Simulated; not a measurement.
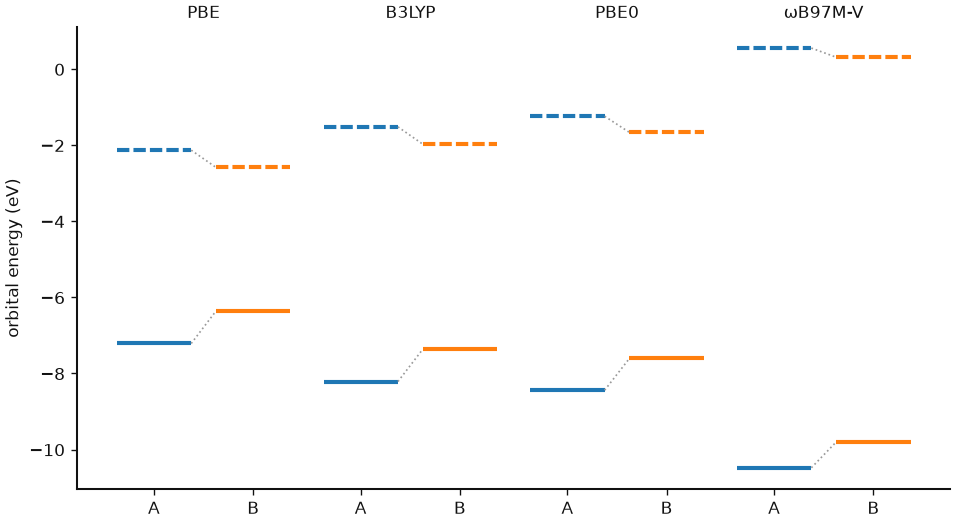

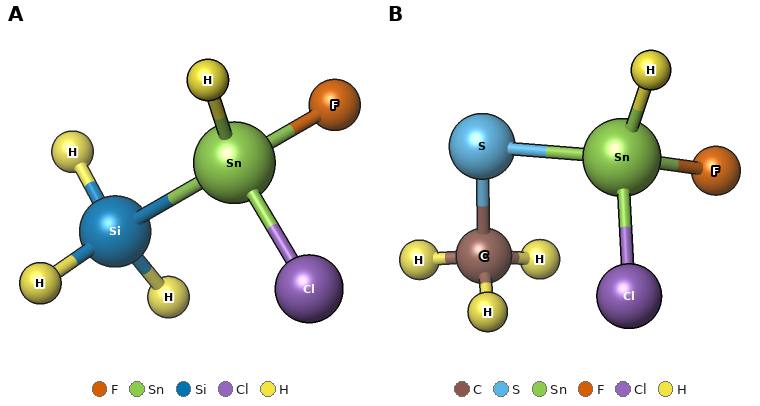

One change: A, SnSiH₄ClF (SMILES [F][Sn@@H]([SiH3])[Cl]), becomes B, CH₄ClFSSn (SMILES C[S][Sn@H]([F])[Cl]). SiH₃ on Sn is replaced by CH₃S (bound through S). HOMO (solid) and LUMO (dashed) computed in def2-TZVPP at PBE0-D4/def2-TZVP geometries, both minima by their frequencies, gas phase. Empty levels above zero depend strongly on the basis.

**What does the change do to HOMO and LUMO?**

PBE: the HOMO rises by 0.85 eV, the LUMO falls by 0.45 eV, and the separation goes from 5.08 to 3.77 eV. B3LYP: the HOMO rises by 0.85 eV, the LUMO falls by 0.45 eV, and the separation goes from 6.70 to 5.39 eV. PBE0: the HOMO rises by 0.84 eV, the LUMO falls by 0.42 eV, and the separation goes from 7.20 to 5.94 eV. ωB97M-V: the HOMO rises by 0.68 eV, the LUMO falls by 0.24 eV, and the separation goes from 11.03 to 10.12 eV.

**Do the functionals agree on the effect?**

They agree on the direction for both levels; the HOMO shift lies between 0.68 and 0.85 eV and the LUMO shift between −0.45 and −0.24 eV, while the separations themselves differ by up to 6.3 eV between functionals.

Caveats: core potentials past krypton; spin-orbit coupling is left out, and with Sn it can shift these values; one conformer of each flexible molecule.
